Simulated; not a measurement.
# CH3ClZn···H2: what the fields show

Input

```
crystal:
  periodic: [false, false, false]
  atoms:
    - { symbol: Zn, position_ang: [-0.685874, -0.274672, 0.354204] }
    - { symbol: H, position_ang: [-0.832834, 2.01524, -1.308063] }
    - { symbol: C, position_ang: [1.169187, -0.819986, 0.355963] }
    - { symbol: H, position_ang: [-1.419821, 1.764103, -1.008351] }
    - { symbol: Cl, position_ang: [-2.848154, 0.148282, 0.504363] }
    - { symbol: H, position_ang: [1.838379, -0.011469, 0.69179] }
    - { symbol: H, position_ang: [1.498506, -1.149445, -0.642447] }
    - { symbol: H, position_ang: [1.280611, -1.672053, 1.052442] }
basis:
  gaussian: { orbitals: def2-SVP }
hamiltonian:
  xc: pbe0
  dispersion: d4
relax:
  f_tol: 0.03
  max_steps: 50
output:
  orbitals: {}
```

Command:

```sh
dft run input.yaml --threads 2 --pin off --max-ram 3072MiB --backend cpu --events-out ev --progress --plain --runs-dir out
```

The fields are those of the relaxed geometry.

Theory: RKS PBE0-D4/def2-SVP.

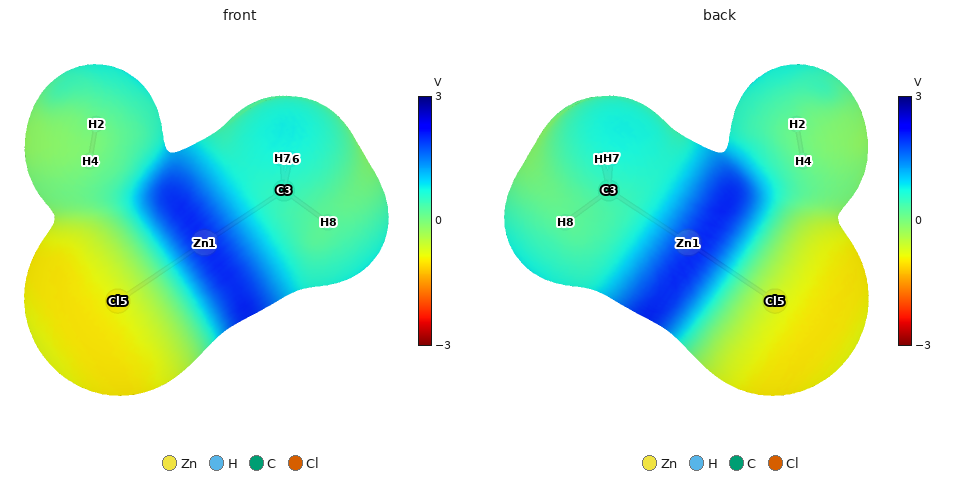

Figure 1. The electrostatic potential painted on the density surface at 0.002 e/bohr³, seen from the front and from behind; the colour scale runs from red (negative) to blue (positive).

**Where is the surface potential most negative and most positive?**

The most negative region (about −1.0 V, or −23 kcal/mol for a unit charge) lies over Cl5, the most positive (about +2.0 V, or +46 kcal/mol for a unit charge) over Zn1.

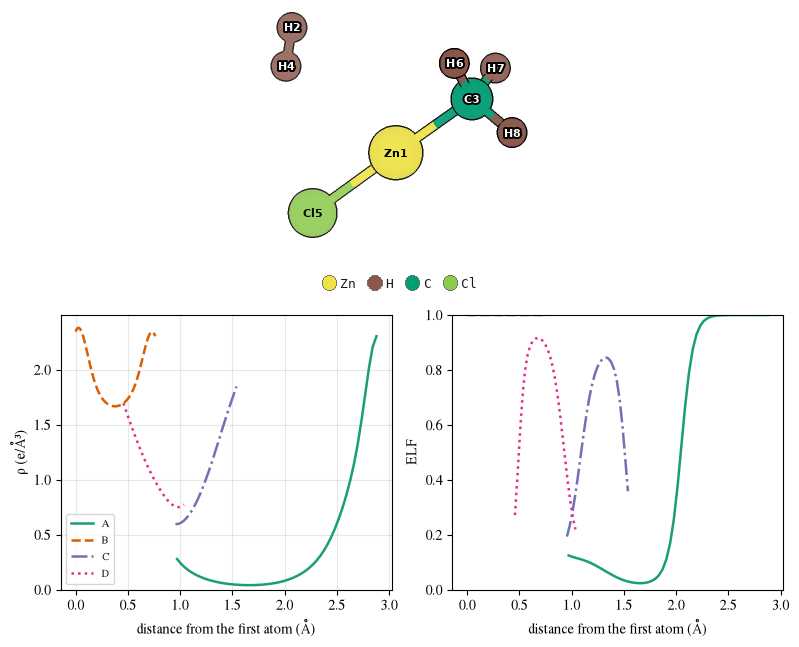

Figure 2. Electron density and ELF along straight lines between neighbouring atoms. The curves leave out the atomic cores. The structure is drawn too.

**Which curve belongs to which contact (C–Zn, H–H, Zn–Cl and Zn–H)? The first atom named is at distance zero.**

Curve A: Zn1···H4 (2.88 Å): the density falls to about 0.04 e/Å³ on the way; the ELF dips to about 0 between them. Curve B: H–H (0.76 Å): ρ is about 1.7 e/Å³ halfway; the ELF peaks at about 1 between the atoms. Curve C: Zn–Cl (2.12 Å): ρ is about 0.65 e/Å³ halfway; the ELF peaks at about 0.85 in the valence shell of Cl, 0.8 Å from its nucleus, and is about 0.40 at the midpoint. Curve D: C–Zn (1.93 Å): ρ is about 0.75 e/Å³ halfway; the ELF peaks at about 0.90 in the valence shell of C, 0.7 Å from its nucleus, and is about 0.40 at the midpoint.

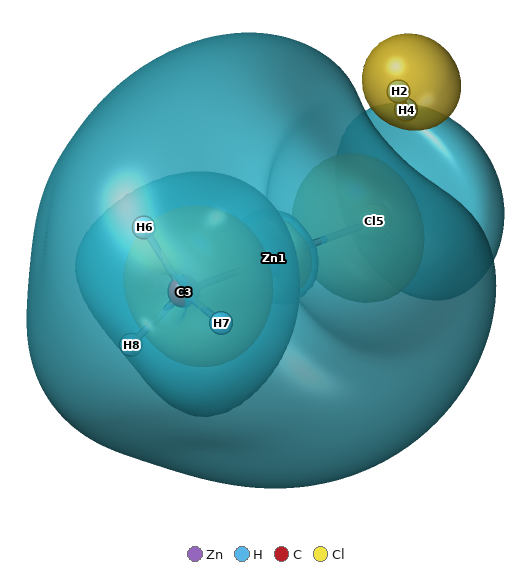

Figure 3. The LUMO at ±0.04 Å⁻³ᐟ² (yellow and cyan are the two phases), seen at an oblique angle.

**Where does this orbital lie, and at what energy?**

It lies mainly on Zn1 (about 55 %), Cl5 (about 15 %) and C3 (about 15 %). Its energy is −0.24 eV.

Run time: the PBE0-D4/def2-SVP relaxation behind this (8 atoms in its input) took 18 s (wall time) on 2 threads of Arm Neoverse V1, with a peak memory of 0.18 GiB. The host was shared with other jobs. The program was a development build.
